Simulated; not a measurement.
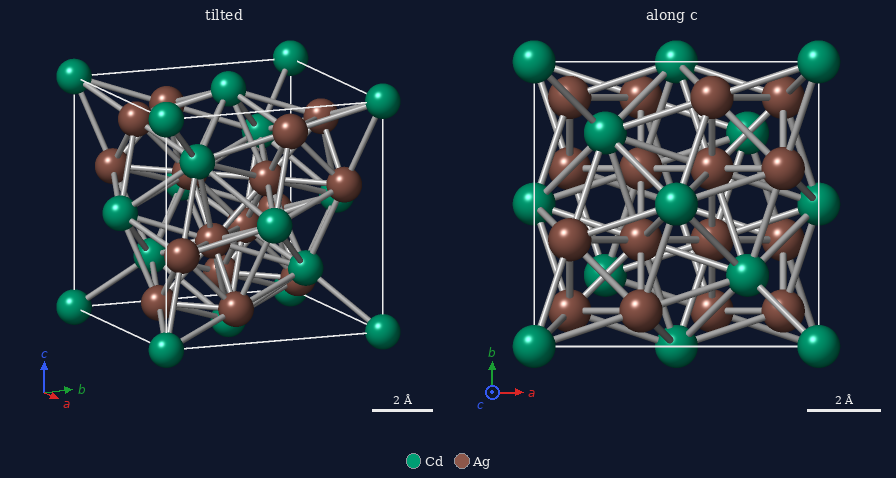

View slightly off an axis and along the c axis, drawn as a ball-and-stick model. Atoms at the boundary of the conventional unit cell (the box) are drawn once for each face, edge or corner they touch.

CdAg2, cubic Laves phase (C15, MgCu₂ type), space group Fd-3m (No. 227), a = 7.861 Å, b = 7.861 Å, c = 7.861 Å, α = 90.00°, β = 90.00°, γ = 90.00°. Origin of the cell: a structure type filled with these elements by a generator (whether the compound takes this form wasn't checked). Earlier steps of the study may have refined or changed the cell and positions. It went into a calculation with the program.

This one geometry was computed with an electronic-structure code (DFT, plane waves, PAW) at three levels of theory: r2SCAN, PBE and PBEsol.

**Which level gives the highest pressure at this volume, and what does that say about its equilibrium volume?**

Highest: PBE (0.0 GPa), which points to the largest equilibrium volume. Lowest, with the smallest volume: PBEsol (-5.2 GPa). Levels within 0.5 GPa of each other can't be told apart.

**How does the band gap change with the level of theory?**

All levels give a metal.

**Collect the results in a table.**

| level | cutoff (eV) | k-mesh of the run's cell | gap (eV) | pressure (GPa) |
| --- | --- | --- | --- | --- |
| r2SCAN | 500 | 8×8×8 | metal | -2.6 |
| PBE | 420 | 8×8×8 | metal | 0.0 |
| PBEsol | 420 | 8×8×8 | metal | -5.2 |

Gaps are taken on the k-mesh, the band path or extra points of each run.

Wall-clock times with 6 atoms in the input: PBEsol single point, 65 s; PBE single point, 66 s; r2SCAN single point, 1.8 min. They ran on one thread of Arm Neoverse V1. Launch command: `dft run input.yaml --threads 1 --pin off --max-ram 2048MiB --backend cpu --events-out ev --progress --plain --runs-dir out`. The times give a sense of scale, and aren't a controlled comparison. The hosts were shared, so the times are rough. The program was a development build.
